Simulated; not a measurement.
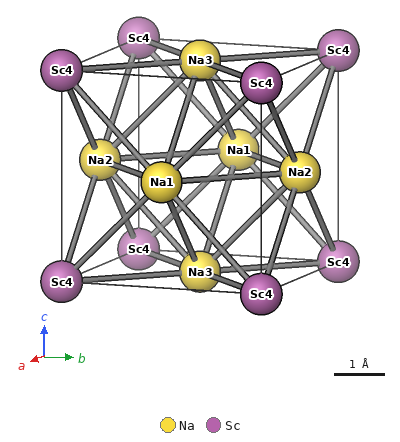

*The structure as given in the input (ball-and-stick view of the cell of the calculation, seen slightly off an axis; atoms are numbered from 1 in the order of the input).*

Near neighbours in the crystal (not all of them lie inside the picture): Na has 8 Na at 3.04 Å and 4 Sc at 3.04 Å; Sc has 12 Na at 3.04 Å.

## Run report: Na3Sc, geometry relaxation (part 1 of 2)

System: Na3Sc (4 atoms in the cell).
Method: DFT PBE, scalar-relativistic, plane waves, PAW, no spin polarisation.

The structure was made by swapping elements on the sites of another compound; it need not be a known phase. It belongs to a series of runs on one base structure; here: Cu3Au (L1_2) type (Pm-3m, No. 221). Figures and captions count atoms from 1; the log counts them from 0 in places.

### Input file
```yaml
crystal:
  lattice:
    - [4.3017609457, 0.0, 0.0]
    - [0.0, 4.3017609457, 0.0]
    - [0.0, 0.0, 4.3017609457]
  atoms:
    - { symbol: Na, position: [0.0, 0.5, 0.5] }
    - { symbol: Na, position: [0.5, 0.0, 0.5] }
    - { symbol: Na, position: [0.5, 0.5, 0.0] }
    - { symbol: Sc, position: [0.0, 0.0, 0.0] }
basis:
  ecutwfc: 420
kpoints:
  mp_grid: { grid: [4, 4, 4] }
hamiltonian:
  xc: pbe
scf:
  occupations: { method: gaussian, width: 0.1 }
  lower_state_search: "off"
output:
  forces: true
  stress: true
  eigenvalues: true
relax:
  adjacent_minimum: "off"
  f_tol: 0.04
  max_steps: 70
  cell: { stress_tol: 0.4 }
```

Launch command:
```bash
dft run input.yaml --threads 1 --pin off --max-ram 2560MiB --backend cpu --events-out ev --progress --plain --runs-dir out
```

### What the program printed
```
Engine: dft, x86_64-unknown-linux-gnu
Pseudopotentials: kind: paw
Pseudopotential: Na, paw, valence charge 9, recommended cutoff 420 eV (normal), Na.paw
Pseudopotential: Sc, paw, valence charge 11, recommended cutoff 420 eV (normal), Sc.paw
Functional definition: PBE
  parameter kappa = 0.804
  parameter beta = 0.06672455060314922
  exchange = pbe_x(kappa = kappa, mu = beta*pi^2/3)
  correlation = pbe_c(beta = beta)
Crystal: 4 atoms, lattice volume = 79.605 Å³
Basis set: ecut = 420 eV, 1551 PW (Γ), exchange–correlation on 60×60×60 points (8 copies of the dense FFT grid, shifted against one another)
Bands: 23, of which v1, the nominal top of the filled ones, is band 19 counted from 1 (18 counted from 0)
Symmetry: 48 space group operations
Space group: Pm-3m (ITA 221), of the structure as read, at distance tolerance 4.3e-5 Å
k-points: 10 of 64
Non-local potential: Na, projectors of the file, l = 0: 3, l = 1: 2, l = 2: 1
Non-local potential: Sc, projectors of the file, l = 0: 3, l = 1: 2, l = 2: 3, l = 3: 1
PAW form: soft (Blöchl's): semilocal exchange-correlation on the pseudo side does not see the compensation charge
PAW one-centre angular grid: Na, 110 points (default); XC on 64 Gauss nodes
PAW one-centre angular grid: Sc, 590 points (default); XC on 64 Gauss nodes
Initial density: superposition of atomic densities (neutral atoms: chi_scale 0, normalization atom), corrected by the library's trained network
Initial wavefunctions: pseudopotential atomic-orbital guess
Functional: x = pbe(κ = 0.804, μ = 0.2195149727645171), c = pbe(β = 0.06672455060314922)
SCF iter   1: F=—  HF=-6591.729992 eV  |F-HF|=—  |Δ(HF+E_count)|=         —  Δρ=4.71e-3  dr2=1.72e-2  ethr=1.77e-3  ⟨swp⟩=4.7  Hψ=848  notcnv=0
preconditioner: auto → Kerker (q_TF=auto, 2.412 Å⁻¹)  [metal: Δε(μ)=0.096 eV  Ē_g=2.444 eV  σ=0.100 eV  W_gap=0.42  n_scr=18 (ndim 8)  ℏωp=10.2 eV  f_vac=0.000  D(μ)=4.17/eV (n_scr^D=32)]
SCF iter   2: F=—  HF=-6591.728505 eV  |F-HF|=—  |Δ(HF+E_count)|=   1.49e-3  Δρ=2.80e-3  dr2=5.11e-3  ethr=4.51e-5  ⟨swp⟩=1.8  Hψ=337  notcnv=0
SCF iter   3: F=—  HF=-6591.728731 eV  |F-HF|=—  |Δ(HF+E_count)|=   2.25e-4  Δρ=1.08e-3  dr2=1.20e-3  ethr=1.34e-5  ⟨swp⟩=1.5  Hψ=236  notcnv=0
SCF iter   4: F=—  HF=-6591.728639 eV  |F-HF|=—  |Δ(HF+E_count)|=   9.13e-5  Δρ=2.46e-4  dr2=7.77e-5  ethr=3.16e-6  ⟨swp⟩=2.0  Hψ=255  notcnv=0
SCF iter   5: F=—  HF=-6591.728533 eV  |F-HF|=—  |Δ(HF+E_count)|=   1.06e-4  Δρ=1.06e-4  dr2=5.09e-6  ethr=2.04e-7  ⟨swp⟩=2.9  Hψ=421  notcnv=0
SCF iter   6: F=—  HF=-6591.728531 eV  |F-HF|=—  |Δ(HF+E_count)|=   2.06e-6  Δρ=2.84e-5  dr2=7.36e-7  ethr=1.34e-8  ⟨swp⟩=2.0  Hψ=414  notcnv=0
SCF iter   7: F=—  HF=-6591.728531 eV  |F-HF|=—  |Δ(HF+E_count)|=   1.34e-7  Δρ=8.73e-6  dr2=1.06e-7  ethr=1.94e-9  ⟨swp⟩=2.0  Hψ=262  notcnv=0
SCF iter   8: F=-6591.728531 eV  HF=-6591.728531 eV  |F-HF|=1.38e-9  |Δ(HF+E_count)|=   1.41e-9  Δρ=1.90e-6  dr2=3.71e-9  ethr=2.63e-10  ⟨swp⟩=3.1  Hψ=657  notcnv=0
SCF 1 converged in 8 iterations: F = -6591.728531 eV  dr2 = 3.71e-9
  greatest PAW one-centre occupation: 1.000 electrons in one spin orbital (limit 2), on the Na atom at site 0 (counted from 0), in its partial waves of l = 0
relax step   1: F+E_penalty+E_count = -6591.72853084 eV  Δ(F+E_penalty+E_count) = +0.000e0 eV  max|allowed force component| = 2.891e-29 eV/Å  Δτ_max = 0.0000 Å  P = +16.024 GPa  Ω = 79.605 Å³  (8 SCF iters, dr2 threshold 1.00e-7 eV, accepted)
Crystal: 4 atoms, lattice volume = 91.824 Å³
Basis set: ecut = 420 eV, 1791 PW (Γ), exchange–correlation on 60×60×60 points (8 copies of the dense FFT grid, shifted against one another)
Initial density: handed on by an earlier stage of this run
Initial wavefunctions: those handed on with the density
iter 1 solved again at ethr=2.04e-4 eV; its pass at ethr=3.10e-3 eV (dr2=7.74e-2 eV) is discarded
SCF iter   1: F=—  HF=-6592.653387 eV  |F-HF|=—  |Δ(HF+E_count)|=         —  Δρ=5.82e-3  dr2=7.69e-2  ethr=2.04e-4  ⟨swp⟩=1.0  Hψ=1115  notcnv=0
preconditioner: auto → Kerker (q_TF=auto, 2.355 Å⁻¹)  [metal: Δε(μ)=0.044 eV  Ē_g=2.271 eV  σ=0.100 eV  W_gap=0.24  n_scr=18 (ndim 8)  ℏωp=9.5 eV  f_vac=0.000  D(μ)=4.79/eV (n_scr^D=32)]
SCF iter   2: F=—  HF=-6592.643176 eV  |F-HF|=—  |Δ(HF+E_count)|=   1.02e-2  Δρ=2.93e-3  dr2=1.79e-2  ethr=2.02e-4  ⟨swp⟩=2.0  Hψ=285  notcnv=0
SCF iter   3: F=—  HF=-6592.639690 eV  |F-HF|=—  |Δ(HF+E_count)|=   3.49e-3  Δρ=1.49e-3  dr2=5.59e-3  ethr=4.70e-5  ⟨swp⟩=1.8  Hψ=238  notcnv=0
SCF iter   4: F=—  HF=-6592.638256 eV  |F-HF|=—  |Δ(HF+E_count)|=   1.43e-3  Δρ=3.47e-4  dr2=8.73e-5  ethr=1.47e-5  ⟨swp⟩=2.0  Hψ=259  notcnv=0
SCF iter   5: F=—  HF=-6592.638635 eV  |F-HF|=—  |Δ(HF+E_count)|=   3.79e-4  Δρ=6.39e-5  dr2=3.78e-6  ethr=2.30e-7  ⟨swp⟩=2.0  Hψ=258  notcnv=0
SCF iter   6: F=-6592.638636 eV  HF=-6592.638636 eV  |F-HF|=2.59e-9  |Δ(HF+E_count)|=   1.61e-6  Δρ=1.77e-5  dr2=2.95e-7  ethr=1.05e-9  ⟨swp⟩=5.7  Hψ=862  notcnv=0
SCF 2 converged in 6 iterations: F = -6592.638636 eV  dr2 = 2.95e-7
  greatest PAW one-centre occupation: 0.999 electrons in one spin orbital (limit 2), on the Na atom at site 1 (counted from 0), in its partial waves of l = 0
relax step   2: F+E_penalty+E_count = -6592.63863648 eV  Δ(F+E_penalty+E_count) = -9.101e-1 eV  max|allowed force component| = 3.790e-29 eV/Å  Δτ_max = 0.0000 Å  P = +8.546 GPa  Ω = 91.824 Å³  energy of the carried Pulay correction = -9.731e-4 eV  (6 SCF iters, dr2 threshold 4.00e-7 eV, accepted)
Crystal: 4 atoms, lattice volume = 105.233 Å³
Basis set: ecut = 420 eV, 2103 PW (Γ), exchange–correlation on 60×60×60 points (8 copies of the dense FFT grid, shifted against one another)
iter 1 solved again at ethr=6.34e-5 eV; its pass at ethr=3.10e-3 eV (dr2=2.41e-2 eV) is discarded
SCF iter   1: F=—  HF=-6593.135483 eV  |F-HF|=—  |Δ(HF+E_count)|=         —  Δρ=3.22e-3  dr2=2.38e-2  ethr=6.34e-5  ⟨swp⟩=1.0  Hψ=1114  notcnv=0
preconditioner: auto → Kerker (q_TF=auto, 2.302 Å⁻¹)  [metal: Δε(μ)=0.055 eV  Ē_g=2.029 eV  σ=0.100 eV  W_gap=0.30  n_scr=18 (ndim 8)  ℏωp=8.9 eV  f_vac=0.000  D(μ)=5.78/eV (n_scr^D=56)]
SCF iter   2: F=—  HF=-6593.133248 eV  |F-HF|=—  |Δ(HF+E_count)|=   2.24e-3  Δρ=2.01e-3  dr2=8.60e-3  ethr=6.26e-5  ⟨swp⟩=1.9  Hψ=246  notcnv=0
SCF iter   3: F=—  HF=-6593.131895 eV  |F-HF|=—  |Δ(HF+E_count)|=   1.35e-3  Δρ=1.14e-3  dr2=3.39e-3  ethr=2.26e-5  ⟨swp⟩=2.0  Hψ=256  notcnv=0
SCF iter   4: F=—  HF=-6593.131254 eV  |F-HF|=—  |Δ(HF+E_count)|=   6.41e-4  Δρ=2.74e-4  dr2=5.70e-5  ethr=8.93e-6  ⟨swp⟩=2.0  Hψ=264  notcnv=0
SCF iter   5: F=—  HF=-6593.132141 eV  |F-HF|=—  |Δ(HF+E_count)|=   8.88e-4  Δρ=5.02e-5  dr2=2.77e-6  ethr=1.50e-7  ⟨swp⟩=2.0  Hψ=258  notcnv=0
SCF iter   6: F=—  HF=-6593.132142 eV  |F-HF|=—  |Δ(HF+E_count)|=   7.64e-7  Δρ=2.11e-5  dr2=5.54e-7  ethr=1.05e-9  ⟨swp⟩=5.5  Hψ=1023  notcnv=0
SCF iter   7: F=-6593.132142 eV  HF=-6593.132142 eV  |F-HF|=3.14e-9  |Δ(HF+E_count)|=   3.15e-9  Δρ=5.67e-6  dr2=5.33e-8  ethr=1.05e-9  ⟨swp⟩=3.8  Hψ=676  notcnv=0
SCF 3 converged in 7 iterations: F = -6593.132142 eV  dr2 = 5.33e-8
  greatest PAW one-centre occupation: 1.000 electrons in one spin orbital (limit 2), on the Na atom at site 2 (counted from 0), in its partial waves of l = 0
relax step   3: F+E_penalty+E_count = -6593.13214224 eV  Δ(F+E_penalty+E_count) = -4.935e-1 eV  max|allowed force component| = 2.428e-29 eV/Å  Δτ_max = 0.0000 Å  P = +3.656 GPa  Ω = 105.233 Å³  energy of the carried Pulay correction = -1.894e-3 eV  (7 SCF iters, dr2 threshold 4.00e-7 eV, accepted)
Crystal: 4 atoms, lattice volume = 118.086 Å³
Basis set: ecut = 420 eV, 2325 PW (Γ), exchange–correlation on 60×60×60 points (8 copies of the dense FFT grid, shifted against one another)
iter 1 solved again at ethr=1.49e-5 eV; its pass at ethr=3.10e-3 eV (dr2=5.65e-3 eV) is discarded
SCF iter   1: F=—  HF=-6593.290155 eV  |F-HF|=—  |Δ(HF+E_count)|=         —  Δρ=1.93e-3  dr2=5.75e-3  ethr=1.49e-5  ⟨swp⟩=1.4  Hψ=1119  notcnv=0
preconditioner: auto → Kerker (q_TF=auto, 2.259 Å⁻¹)  [metal: Δε(μ)=0.057 eV  Ē_g=1.837 eV  σ=0.100 eV  W_gap=0.31  n_scr=26 (ndim 8)  ℏωp=8.4 eV  f_vac=0.000  D(μ)=6.64/eV (n_scr^D=80)]
SCF iter   2: F=—  HF=-6593.289901 eV  |F-HF|=—  |Δ(HF+E_count)|=   2.54e-4  Δρ=1.32e-3  dr2=3.43e-3  ethr=1.49e-5  ⟨swp⟩=1.5  Hψ=237  notcnv=0
SCF iter   3: F=—  HF=-6593.289656 eV  |F-HF|=—  |Δ(HF+E_count)|=   2.45e-4  Δρ=7.46e-4  dr2=9.69e-4  ethr=9.04e-6  ⟨swp⟩=2.0  Hψ=263  notcnv=0
SCF iter   4: F=—  HF=-6593.289457 eV  |F-HF|=—  |Δ(HF+E_count)|=   1.99e-4  Δρ=1.77e-4  dr2=3.65e-5  ethr=2.55e-6  ⟨swp⟩=2.0  Hψ=252  notcnv=0
SCF iter   5: F=—  HF=-6593.290382 eV  |F-HF|=—  |Δ(HF+E_count)|=   9.25e-4  Δρ=8.63e-5  dr2=5.18e-6  ethr=9.60e-8  ⟨swp⟩=2.0  Hψ=262  notcnv=0
SCF iter   6: F=—  HF=-6593.290384 eV  |F-HF|=—  |Δ(HF+E_count)|=   2.35e-6  Δρ=1.79e-5  dr2=4.49e-7  ethr=1.36e-8  ⟨swp⟩=2.0  Hψ=382  notcnv=0
SCF iter   7: F=-6593.290385 eV  HF=-6593.290385 eV  |F-HF|=4.81e-8  |Δ(HF+E_count)|=   1.41e-7  Δρ=6.14e-6  dr2=9.98e-8  ethr=1.05e-9  ⟨swp⟩=5.2  Hψ=843  notcnv=0
SCF 4 converged in 7 iterations: F = -6593.290385 eV  dr2 = 9.98e-8
relax step   4: F+E_penalty+E_count = -6593.29038453 eV  Δ(F+E_penalty+E_count) = -1.582e-1 eV  max|allowed force component| = 7.930e-30 eV/Å  Δτ_max = 0.0000 Å  P = +0.453 GPa  Ω = 118.086 Å³  energy of the carried Pulay correction = -2.662e-3 eV  (7 SCF iters, dr2 threshold 4.00e-7 eV, accepted)
Crystal: 4 atoms, lattice volume = 120.160 Å³
iter 1 solved again at ethr=2.81e-7 eV; its pass at ethr=3.10e-3 eV (dr2=1.07e-4 eV) is discarded
SCF iter   1: F=—  HF=-6593.292304 eV  |F-HF|=—  |Δ(HF+E_count)|=         —  Δρ=3.10e-4  dr2=1.31e-4  ethr=2.81e-7  ⟨swp⟩=2.5  Hψ=1264  notcnv=0
preconditioner: auto → Kerker (q_TF=auto, 2.252 Å⁻¹)  [metal: Δε(μ)=0.061 eV  Ē_g=1.814 eV  σ=0.100 eV  W_gap=0.33  n_scr=26 (ndim 8)  ℏωp=8.3 eV  f_vac=0.000  D(μ)=6.85/eV (n_scr^D=80)]
SCF iter   2: F=—  HF=-6593.293192 eV  |F-HF|=—  |Δ(HF+E_count)|=   8.88e-4  Δρ=1.88e-4  dr2=5.62e-5  ethr=2.81e-7  ⟨swp⟩=2.0  Hψ=252  notcnv=0
SCF iter   3: F=—  HF=-6593.293192 eV  |F-HF|=—  |Δ(HF+E_count)|=   8.18e-7  Δρ=1.09e-4  dr2=2.42e-5  ethr=1.48e-7  ⟨swp⟩=1.4  Hψ=236  notcnv=0
SCF iter   4: F=—  HF=-6593.293189 eV  |F-HF|=—  |Δ(HF+E_count)|=   2.55e-6  Δρ=2.76e-5  dr2=1.77e-6  ethr=6.36e-8  ⟨swp⟩=2.0  Hψ=262  notcnv=0
SCF iter   5: F=-6593.293189 eV  HF=-6593.293189 eV  |F-HF|=6.49e-9  |Δ(HF+E_count)|=   3.31e-7  Δρ=1.30e-5  dr2=1.21e-7  ethr=1.05e-9  ⟨swp⟩=2.0  Hψ=821  notcnv=0
SCF 5 converged in 5 iterations: F = -6593.293189 eV  dr2 = 1.21e-7
  greatest PAW one-centre occupation: 1.000 electrons in one spin orbital (limit 2), on the Na atom at site 0 (counted from 0), in its partial waves of l = 1
relax step   5: F+E_penalty+E_count = -6593.29318868 eV  Δ(F+E_penalty+E_count) = -2.804e-3 eV  max|allowed force component| = 8.579e-30 eV/Å  Δτ_max = 0.0000 Å  P = +0.000 GPa  Ω = 120.160 Å³  energy of the carried Pulay correction = -2.777e-3 eV  (5 SCF iters, dr2 threshold 4.00e-7 eV, accepted)
Basis set: ecut = 420 eV, 2325 PW (Γ), exchange–correlation on 72×72×72 points (8 copies of the dense FFT grid, shifted against one another)
Initial wavefunctions: pseudopotential atomic-orbital guess (no wavefunctions were taken with the density)
iter 1 solved again at ethr=1.81e-6 eV; its pass at ethr=3.10e-3 eV (dr2=6.86e-4 eV) is discarded
SCF iter   1: F=—  HF=-6593.308078 eV  |F-HF|=—  |Δ(HF+E_count)|=         —  Δρ=2.01e-3  dr2=7.38e-4  ethr=1.81e-6  ⟨swp⟩=2.3  Hψ=1341  notcnv=0
preconditioner: auto → Kerker (q_TF=auto, 2.252 Å⁻¹)  [metal: Δε(μ)=0.061 eV  Ē_g=1.812 eV  σ=0.100 eV  W_gap=0.33  n_scr=26 (ndim 8)  ℏωp=8.3 eV  f_vac=0.000  D(μ)=6.89/eV (n_scr^D=80)]
SCF iter   2: F=—  HF=-6593.342986 eV  |F-HF|=—  |Δ(HF+E_count)|=   3.49e-2  Δρ=9.44e-4  dr2=2.60e-4  ethr=1.81e-6  ⟨swp⟩=2.0  Hψ=425  notcnv=0
SCF iter   3: F=—  HF=-6593.349201 eV  |F-HF|=—  |Δ(HF+E_count)|=   6.22e-3  Δρ=4.46e-4  dr2=2.49e-5  ethr=6.84e-7  ⟨swp⟩=3.0  Hψ=385  notcnv=0
SCF iter   4: F=—  HF=-6593.350466 eV  |F-HF|=—  |Δ(HF+E_count)|=   1.27e-3  Δρ=1.91e-4  dr2=6.29e-6  ethr=6.55e-8  ⟨swp⟩=2.2  Hψ=388  notcnv=0
SCF iter   5: F=—  HF=-6593.350720 eV  |F-HF|=—  |Δ(HF+E_count)|=   2.53e-4  Δρ=5.20e-5  dr2=1.09e-6  ethr=1.66e-8  ⟨swp⟩=2.0  Hψ=354  notcnv=0
SCF iter   6: F=—  HF=-6593.350734 eV  |F-HF|=—  |Δ(HF+E_count)|=   1.39e-5  Δρ=8.66e-6  dr2=1.23e-7  ethr=2.87e-9  ⟨swp⟩=2.0  Hψ=354  notcnv=0
SCF iter   7: F=—  HF=-6593.350734 eV  |F-HF|=—  |Δ(HF+E_count)|=   2.36e-7  Δρ=1.54e-6  dr2=8.63e-9  ethr=3.23e-10  ⟨swp⟩=2.0  Hψ=259  notcnv=0
SCF iter   8: F=—  HF=-6593.350734 eV  |F-HF|=—  |Δ(HF+E_count)|=   1.98e-9  Δρ=8.67e-7  dr2=2.75e-9  ethr=6.74e-12  ⟨swp⟩=3.9  Hψ=687  notcnv=0
SCF iter   9: F=-6593.350734 eV  HF=-6593.350734 eV  |F-HF|=2.73e-11  |Δ(HF+E_count)|=  4.55e-10  Δρ=1.35e-7  dr2=4.83e-11  ethr=6.74e-12  ⟨swp⟩=3.2  Hψ=658  notcnv=0
SCF 6 converged in 9 iterations: F = -6593.350734 eV  dr2 = 4.83e-11
  greatest PAW one-centre occupation: 0.999 electrons in one spin orbital (limit 2), on the Na atom at site 2 (counted from 0), in its partial waves of l = 0
relax step   6: F+E_penalty+E_count = -6593.35073379 eV  Δ(F+E_penalty+E_count) = -5.755e-2 eV  max|allowed force component| = 1.839e-29 eV/Å  Δτ_max = 0.0000 Å  P = +0.918 GPa  Ω = 120.160 Å³  stress off target by 9.18e-1 GPa  SCF on the basis re-selected at this cell (its energy is not comparable with the rows above)  (9 SCF iters)
basis re-selected at this cell: Δ(F+E_penalty+E_count) = -5.755e-2 eV, ΔP = +0.917 GPa vs the last step (what re-selecting the basis moved, of the pressure what is left beyond the Pulay correction that the steps carried, after the strain that the cell walked since its last selection, with what the two solves' SCF thresholds leave and, on support functions, any second-order correction that the steps lacked; it is no measure of the basis error at this ecutwfc). The dense FFT grid was sized anew with the basis: this SCF ran on 36×36×36 points, the steps before it on 30×30×30, so part of this shift can come from that change (see relax.cell in the input reference). This SCF's stress stands 9.18e-1 GPa from its target on what of the cell is left free (relax.cell.stress_tol is 4.00e-1 GPa) and its largest allowed force component is 1.84e-29 eV/Å (relax.f_tol is 4.00e-2 eV/Å): not within both, so this SCF does not close the relaxation
Crystal: 4 atoms, lattice volume = 124.489 Å³
Basis set: ecut = 420 eV, 2469 PW (Γ), exchange–correlation on 72×72×72 points (8 copies of the dense FFT grid, shifted against one another)
iter 1 solved again at ethr=1.85e-6 eV; its pass at ethr=3.10e-3 eV (dr2=7.01e-4 eV) is discarded
```

Time and hardware: the PBE cell relaxation behind this (4 atoms in its input) took 6.7 s (wall time) on one thread of Intel Xeon 6975P-C (Granite Rapids), with a peak memory of 0.39 GiB. The host was shared, and the program was a development build.
